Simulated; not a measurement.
**Geometry relaxation, with input and output: Cr3C2 (part 1 of 3)**

Cr3C2 (P4/mmm, 5 atoms in the cell), computed with DFT PBE, scalar-relativistic, plane waves, PAW, spin-polarised.

The structure was made by a generator, so it may or may not be a known phase. Figures and captions count atoms from 1; the log counts them from 0 in places.

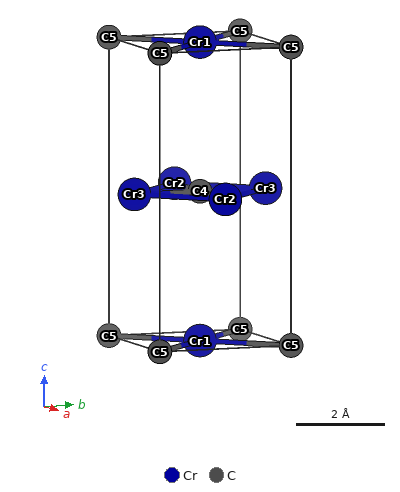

The structure as given in the input (ball-and-stick view of the cell of the calculation, seen slightly off an axis; atoms are numbered from 1 in the order of the input).

Key numbers

| quantity | value |
| --- | --- |
| outcome | converged |
| space group (tolerance 0.01 Å) | P4/mmm (123) → Pm-3m (221) |
| electrons treated | 50 |
| free energy | −10630.1402 eV |
| Fermi energy | 15.900 eV |
| gap on the k-point mesh | none (metallic) |
| net moment of the cell | −0.27 μB |
| integrated absolute moment | 1.53 μB |
| pressure | 0.08 GPa |
| final volume | 51.33 Å³ |
| largest force (length of the vector) at the end | under 0.001 eV/Å |
| final cell | a = 3.716 Å, b = 3.716 Å, c = 3.717 Å, α = 90.00°, β = 90.00°, γ = 90.00° |
| hardware | 1 thread of Intel Xeon (Sapphire Rapids), 32 GiB of memory available, shared host |
| wall time | 5.8 min |
| peak memory | 0.89 GiB |

The electronic state found may not be the lowest one. Notes on the run: some starting moments were not kept.

The input
```yaml
crystal:
  lattice:
    - [3.2029202, 0.0, 0.0]
    - [0.0, 3.2029202, 0.0]
    - [0.0, 0.0, 6.8485314]
  atoms:
    - { symbol: Cr, position: [0.5, 0.5, 0.0], spin: 3.0 }
    - { symbol: Cr, position: [0.0, 0.5, 0.5], spin: 3.0 }
    - { symbol: Cr, position: [0.5, 0.0, 0.5], spin: -3.0 }
    - { symbol: C, position: [0.5, 0.5, 0.5] }
    - { symbol: C, position: [0.0, 0.0, 0.0] }
basis:
  ecutwfc: 420
kpoints:
  mp_grid: { grid: [6, 6, 4] }
hamiltonian:
  xc: pbe
scf:
  occupations: { method: gaussian, width: 0.1 }
  lower_state_search: "off"
output:
  forces: true
  stress: true
  eigenvalues: true
  populations: true
magnetization:
  spin_polarized: true
relax:
  adjacent_minimum: "off"
  f_tol: 0.04
  max_steps: 70
  cell: { stress_tol: 0.4 }
```

Run as:
```bash
dft run input.yaml --threads 1 --pin off --max-ram 2560MiB --backend cpu --events-out ev --progress --plain --runs-dir out
```

Log
```
Engine: dft, x86_64-unknown-linux-gnu
Pseudopotentials: kind: paw
Pseudopotential: Cr, paw, valence charge 14, recommended cutoff 420 eV (normal), Cr.paw
Pseudopotential: C, paw, valence charge 4, recommended cutoff 420 eV (normal), C.paw
Functional definition: PBE
  parameter kappa = 0.804
  parameter beta = 0.06672455060314922
  exchange = pbe_x(kappa = kappa, mu = beta*pi^2/3)
  correlation = pbe_c(beta = beta)
Crystal: 5 atoms, lattice volume = 70.257 Å³
Basis set: ecut = 420 eV, 1399 PW (Γ), exchange–correlation on 48×48×96 points (8 copies of the dense FFT grid, shifted against one another)
Bands: 36, of which v1, the nominal top of the filled ones, is band 25 counted from 1 (24 counted from 0)
Symmetry: 8 space group operations
Space group: Pmmm (ITA 47), of the structure as read, at distance tolerance 4.1e-5 Å
Magnetic group: BNS 47.249 (UNI 347), of the structure as read, at distance tolerance 4.1e-5 Å
k-points: 48 of 144
Non-local potential: Cr, projectors of the file, l = 0: 3, l = 1: 2, l = 2: 3, l = 3: 1
Non-local potential: C, projectors of the file, l = 0: 2, l = 1: 2, l = 2: 1
PAW form: soft (Blöchl's): semilocal exchange-correlation on the pseudo side does not see the compensation charge
PAW one-centre angular grid: Cr, 590 points (default); XC on 64 Gauss nodes
PAW one-centre angular grid: C, 110 points (default); XC on 64 Gauss nodes
Initial density: superposition of atomic densities (chi_scale 0.1, normalization cell, long waves kept (reshape's long-wave potential 0.15 eV rms))
Starting moments: Σ|m| = 9 μB on 3 of 5 sites
Initial wavefunctions: pseudopotential atomic-orbital guess
Functional: x = pbe(κ = 0.804, μ = 0.2195149727645171), c = pbe(β = 0.06672455060314922)
SCF iter   1: F=—  HF=-10635.753239 eV  |F-HF|=—  |Δ(HF+E_count)|=         —  Δρ=2.40e-1 (↑2.40e-1 ↓1.09e-1)  dr2=1.54e2  dr2_m=6.15e0  M=0.330 μB ∫|m|=4.069 μB  β_m=0.30  ethr=3.10e-3  ⟨swp⟩=5.5  Hψ=12589  notcnv=0  defer=2
preconditioner: auto → Kerker (q_TF=auto, 2.578 Å⁻¹)  [metal: Δε(μ)=0.015 eV  Ē_g=8.343 eV  σ=0.100 eV  W_gap=0.09  n_scr=16 (ndim 8)  ℏωp=22.6 eV  f_vac=0.000  D(μ)=4.62/eV (n_scr^D=54)]
spin=Collinear: Kerker preconditioning applied to the charge; magnetization (m = ρ↑ − ρ↓) channel mixes plain (no charge-response kernel on spin).
SCF iter   2: F=—  HF=-10626.854923 eV  |F-HF|=—  |Δ(HF+E_count)|=    8.90e0  Δρ=1.76e-1 (↑1.76e-1 ↓1.44e-1)  dr2=6.38e1  dr2_m=3.59e0  M=2.298 μB ∫|m|=5.724 μB  β_m=0.30  ethr=3.10e-3  ⟨swp⟩=3.6  Hψ=8934  notcnv=0  defer=249
SCF iter   3: F=—  HF=-10623.541503 eV  |F-HF|=—  |Δ(HF+E_count)|=    3.31e0  Δρ=1.34e-1 (↑1.34e-1 ↓6.43e-2)  dr2=5.18e1  dr2_m=2.72e0  M=0.912 μB ∫|m|=5.364 μB  β_m=0.30  ethr=3.10e-3  ⟨swp⟩=3.0  Hψ=7827  notcnv=0  defer=246
Mixer restart at iter 3: flushing history
spin-set hold released at iteration 3 (the charge has settled, or the pull on large starting moments outlasts its swing): the magnetisation degrees of freedom join the quasi-Newton model from the next iteration; the mixer history was flushed
SCF iter   4: F=—  HF=-10624.058373 eV  |F-HF|=—  |Δ(HF+E_count)|=   5.17e-1  Δρ=1.48e-1 (↑1.48e-1 ↓1.17e-1)  dr2=5.89e1  dr2_m=1.65e0  M=2.070 μB ∫|m|=5.684 μB  β_m=0.20  ethr=3.10e-3  ⟨swp⟩=2.8  Hψ=7843  notcnv=0  defer=248
SCF iter   5: F=—  HF=-10621.600386 eV  |F-HF|=—  |Δ(HF+E_count)|=    2.46e0  Δρ=4.56e-2 (↑4.56e-2 ↓4.06e-2)  dr2=3.66e0  dr2_m=8.34e-1  M=2.092 μB ∫|m|=6.363 μB  β_m=0.29  ethr=3.10e-3  ⟨swp⟩=2.1  Hψ=6948  notcnv=0  defer=254
SCF iter   6: F=—  HF=-10621.425396 eV  |F-HF|=—  |Δ(HF+E_count)|=   1.75e-1  Δρ=2.60e-2 (↑2.60e-2 ↓2.56e-2)  dr2=5.56e-1  dr2_m=3.49e-1  M=2.171 μB ∫|m|=6.537 μB  β_m=0.38  ethr=3.10e-3  ⟨swp⟩=2.0  Hψ=5191  notcnv=0  defer=265
SCF iter   7: F=—  HF=-10621.515597 eV  |F-HF|=—  |Δ(HF+E_count)|=   9.02e-2  Δρ=2.27e-2 (↑2.27e-2 ↓1.19e-2)  dr2=2.51e-1  dr2_m=1.59e-1  M=2.176 μB ∫|m|=6.478 μB  β_m=0.44  ethr=1.11e-3  ⟨swp⟩=2.1  Hψ=4840  notcnv=0  defer=263
SCF iter   8: F=—  HF=-10621.587621 eV  |F-HF|=—  |Δ(HF+E_count)|=   7.20e-2  Δρ=2.36e-2 (↑1.02e-2 ↓2.36e-2)  dr2=7.79e-1  dr2_m=6.46e-2  M=2.217 μB ∫|m|=6.422 μB  β_m=0.40  ethr=5.02e-4  ⟨swp⟩=2.2  Hψ=5651  notcnv=0  defer=243
SCF iter   9: F=—  HF=-10621.575781 eV  |F-HF|=—  |Δ(HF+E_count)|=   1.18e-2  Δρ=1.22e-2 (↑1.22e-2 ↓5.95e-3)  dr2=2.49e-1  dr2_m=1.45e-2  M=2.173 μB ∫|m|=6.394 μB  β_m=0.39  ethr=5.02e-4  ⟨swp⟩=2.2  Hψ=5180  notcnv=0  defer=240
SCF iter  10: F=—  HF=-10621.568138 eV  |F-HF|=—  |Δ(HF+E_count)|=   7.64e-3  Δρ=4.13e-3 (↑4.13e-3 ↓3.84e-3)  dr2=1.71e-2  dr2_m=6.86e-3  M=2.143 μB ∫|m|=6.339 μB  β_m=0.53  ethr=4.97e-4  ⟨swp⟩=2.0  Hψ=4510  notcnv=0  defer=240
SCF iter  11: F=—  HF=-10621.574376 eV  |F-HF|=—  |Δ(HF+E_count)|=   6.24e-3  Δρ=2.77e-3 (↑2.77e-3 ↓2.59e-3)  dr2=1.57e-3  dr2_m=4.10e-3  M=2.113 μB ∫|m|=6.264 μB  β_m=0.76  ethr=3.42e-5  ⟨swp⟩=2.0  Hψ=4525  notcnv=0  defer=244
SCF iter  12: F=—  HF=-10621.579435 eV  |F-HF|=—  |Δ(HF+E_count)|=   5.06e-3  Δρ=2.53e-3 (↑2.53e-3 ↓1.67e-3)  dr2=1.21e-3  dr2_m=2.68e-3  M=2.054 μB ∫|m|=6.097 μB  β_m=0.79  ethr=3.14e-6  ⟨swp⟩=2.2  Hψ=5586  notcnv=0  defer=244
SCF iter  13: F=—  HF=-10621.584064 eV  |F-HF|=—  |Δ(HF+E_count)|=   4.63e-3  Δρ=3.04e-3 (↑3.04e-3 ↓1.80e-3)  dr2=1.67e-2  dr2_m=2.05e-3  M=1.993 μB ∫|m|=5.881 μB  β_m=0.62  ethr=2.41e-6  ⟨swp⟩=2.6  Hψ=5791  notcnv=0  defer=244  recentre
SCF iter  14: F=—  HF=-10621.582935 eV  |F-HF|=—  |Δ(HF+E_count)|=   1.13e-3  Δρ=2.64e-3 (↑2.64e-3 ↓1.60e-3)  dr2=3.80e-3  dr2_m=2.37e-3  M=1.983 μB ∫|m|=5.904 μB  β_m=0.13  ethr=2.41e-6  ⟨swp⟩=2.0  Hψ=5489  notcnv=0  defer=244
SCF iter  15: F=—  HF=-10621.584321 eV  |F-HF|=—  |Δ(HF+E_count)|=   1.39e-3  Δρ=1.55e-3 (↑1.55e-3 ↓1.52e-3)  dr2=3.98e-4  dr2_m=1.45e-3  M=1.958 μB ∫|m|=5.809 μB  β_m=0.23  ethr=2.41e-6  ⟨swp⟩=2.0  Hψ=4587  notcnv=0  defer=244
SCF iter  16: F=—  HF=-10621.588009 eV  |F-HF|=—  |Δ(HF+E_count)|=   3.69e-3  Δρ=1.48e-3 (↑1.48e-3 ↓9.56e-4)  dr2=2.17e-3  dr2_m=6.61e-4  M=1.867 μB ∫|m|=5.491 μB  β_m=0.46  ethr=7.96e-7  ⟨swp⟩=2.9  Hψ=6441  notcnv=0  defer=244
SCF iter  17: F=—  HF=-10621.589790 eV  |F-HF|=—  |Δ(HF+E_count)|=   1.78e-3  Δρ=2.42e-3 (↑1.60e-3 ↓2.42e-3)  dr2=3.12e-3  dr2_m=1.52e-3  M=1.744 μB ∫|m|=5.031 μB  β_m=0.72  ethr=7.96e-7  ⟨swp⟩=3.0  Hψ=7132  notcnv=0  defer=242
SCF iter  18: F=—  HF=-10621.590700 eV  |F-HF|=—  |Δ(HF+E_count)|=   9.10e-4  Δρ=2.21e-3 (↑1.20e-3 ↓2.21e-3)  dr2=2.24e-3  dr2_m=1.22e-3  M=1.744 μB ∫|m|=5.021 μB  β_m=0.82  ethr=7.96e-7  ⟨swp⟩=2.1  Hψ=4619  notcnv=0  defer=242
SCF iter  19: F=—  HF=-10621.589383 eV  |F-HF|=—  |Δ(HF+E_count)|=   1.32e-3  Δρ=3.88e-3 (↑2.72e-3 ↓3.88e-3)  dr2=1.16e-2  dr2_m=3.55e-3  M=1.671 μB ∫|m|=4.735 μB  β_m=0.93  ethr=7.96e-7  ⟨swp⟩=3.0  Hψ=6541  notcnv=0  defer=242  recentre
SCF iter  20: F=—  HF=-10621.592326 eV  |F-HF|=—  |Δ(HF+E_count)|=   2.94e-3  Δρ=2.35e-3 (↑1.87e-3 ↓2.35e-3)  dr2=2.98e-3  dr2_m=1.68e-3  M=1.678 μB ∫|m|=4.761 μB  β_m=0.96  ethr=7.96e-7  ⟨swp⟩=2.1  Hψ=5792  notcnv=0  defer=242
SCF iter  21: F=—  HF=-10621.594539 eV  |F-HF|=—  |Δ(HF+E_count)|=   2.21e-3  Δρ=1.79e-3 (↑1.41e-3 ↓1.79e-3)  dr2=2.55e-3  dr2_m=8.75e-4  M=1.664 μB ∫|m|=4.667 μB  β_m=0.98  ethr=7.96e-7  ⟨swp⟩=2.5  Hψ=5645  notcnv=0  defer=242
SCF iter  22: F=—  HF=-10621.596649 eV  |F-HF|=—  |Δ(HF+E_count)|=   2.11e-3  Δρ=5.79e-4 (↑5.61e-4 ↓5.79e-4)  dr2=9.94e-4  dr2_m=5.79e-5  M=1.660 μB ∫|m|=4.553 μB  β_m=0.99  ethr=7.96e-7  ⟨swp⟩=2.7  Hψ=5928  notcnv=0  defer=241
SCF iter  23: F=—  HF=-10621.596704 eV  |F-HF|=—  |Δ(HF+E_count)|=   5.52e-5  Δρ=5.02e-4 (↑5.02e-4 ↓4.10e-4)  dr2=5.45e-4  dr2_m=2.50e-5  M=1.660 μB ∫|m|=4.546 μB  β_m=0.95  ethr=7.96e-7  ⟨swp⟩=2.1  Hψ=4710  notcnv=0  defer=240
SCF iter  24: F=—  HF=-10621.596741 eV  |F-HF|=—  |Δ(HF+E_count)|=   3.73e-5  Δρ=4.02e-4 (↑4.02e-4 ↓1.86e-4)  dr2=3.33e-4  dr2_m=2.35e-5  M=1.672 μB ∫|m|=4.543 μB  β_m=0.82  ethr=7.96e-7  ⟨swp⟩=2.1  Hψ=4356  notcnv=0  defer=240
SCF iter  25: F=—  HF=-10621.596737 eV  |F-HF|=—  |Δ(HF+E_count)|=   4.28e-6  Δρ=1.88e-4 (↑1.88e-4 ↓1.19e-4)  dr2=6.00e-5  dr2_m=4.83e-6  M=1.666 μB ∫|m|=4.514 μB  β_m=0.81  ethr=6.66e-7  ⟨swp⟩=2.0  Hψ=3743  notcnv=0  defer=240
SCF iter  26: F=—  HF=-10621.596764 eV  |F-HF|=—  |Δ(HF+E_count)|=   2.64e-5  Δρ=1.14e-4 (↑1.14e-4 ↓5.95e-5)  dr2=1.69e-5  dr2_m=1.97e-6  M=1.665 μB ∫|m|=4.507 μB  β_m=0.76  ethr=1.20e-7  ⟨swp⟩=1.4  Hψ=3546  notcnv=0  defer=242
SCF iter  27: F=—  HF=-10621.596765 eV  |F-HF|=—  |Δ(HF+E_count)|=   1.07e-6  Δρ=4.03e-5 (↑3.19e-5 ↓4.03e-5)  dr2=4.66e-6  dr2_m=1.44e-7  M=1.667 μB ∫|m|=4.517 μB  β_m=0.68  ethr=3.37e-8  ⟨swp⟩=2.0  Hψ=4714  notcnv=0  defer=242
SCF iter  28: F=—  HF=-10621.596764 eV  |F-HF|=—  |Δ(HF+E_count)|=   2.13e-7  Δρ=1.40e-5 (↑1.14e-5 ↓1.40e-5)  dr2=3.55e-7  dr2_m=3.47e-8  M=1.667 μB ∫|m|=4.515 μB  β_m=0.74  ethr=9.32e-9  ⟨swp⟩=1.5  Hψ=3502  notcnv=0  defer=242
iter 29 did not close the SCF: its close was put off until two iterations running show no level that it waits for move by more than its bar (scf_convergence_deferred on its scf_iter line)
SCF iter  29: F=-10621.596764 eV  HF=-10621.596764 eV  |F-HF|=3.90e-8  |Δ(HF+E_count)|=   5.04e-8  Δρ=7.73e-6 (↑7.73e-6 ↓4.07e-6)  dr2=5.07e-8  dr2_m=1.57e-8  M=1.667 μB ∫|m|=4.516 μB  β_m=0.87  ethr=2.00e-10  ⟨swp⟩=8.4  Hψ=14032  notcnv=0
SCF iter  30: F=—  HF=-10621.596765 eV  |F-HF|=—  |Δ(HF+E_count)|=   3.32e-8  Δρ=1.19e-5 (↑1.19e-5 ↓1.12e-5)  dr2=4.55e-7  dr2_m=2.13e-8  M=1.668 μB ∫|m|=4.516 μB  β_m=0.68  ethr=1.01e-10  ⟨swp⟩=2.0  Hψ=4946  notcnv=0  recentre
SCF iter  31: F=-10621.596764 eV  HF=-10621.596765 eV  |F-HF|=5.19e-8  |Δ(HF+E_count)|=   1.93e-8  Δρ=6.37e-6 (↑6.37e-6 ↓2.61e-6)  dr2=5.70e-8  dr2_m=7.06e-9  M=1.667 μB ∫|m|=4.516 μB  ethr=1.01e-10  ⟨swp⟩=2.1  Hψ=10482  notcnv=0
SCF 1 converged in 31 iterations: F = -10621.596764 eV  dr2 = 5.70e-8
  greatest PAW one-centre occupation: 1.000 electrons in one spin orbital (limit 2), on the Cr atom at site 2 (counted from 0), in its partial waves of l = 0
relax step   1: F+E_penalty+E_count = -10621.59676445 eV  Δ(F+E_penalty+E_count) = +0.000e0 eV  max|allowed force component| = 1.049e-29 eV/Å  Δτ_max = 0.0000 Å  P = +40.401 GPa  Ω = 70.257 Å³  (31 SCF iters, dr2 threshold 1.00e-7 eV, accepted)
Crystal: 5 atoms, lattice volume = 72.119 Å³
Basis set: ecut = 420 eV, 1413 PW (Γ), exchange–correlation on 48×48×96 points (8 copies of the dense FFT grid, shifted against one another)
Initial density: handed on by an earlier stage of this run
Starting moments: Σ|m| = 9 μB on 3 of 5 sites; this step starts from the density that it was given
Initial wavefunctions: those handed on with the density
iter 1 solved again at ethr=2.19e-3 eV; its pass at ethr=3.10e-3 eV (dr2=1.09e0 eV) is discarded
```
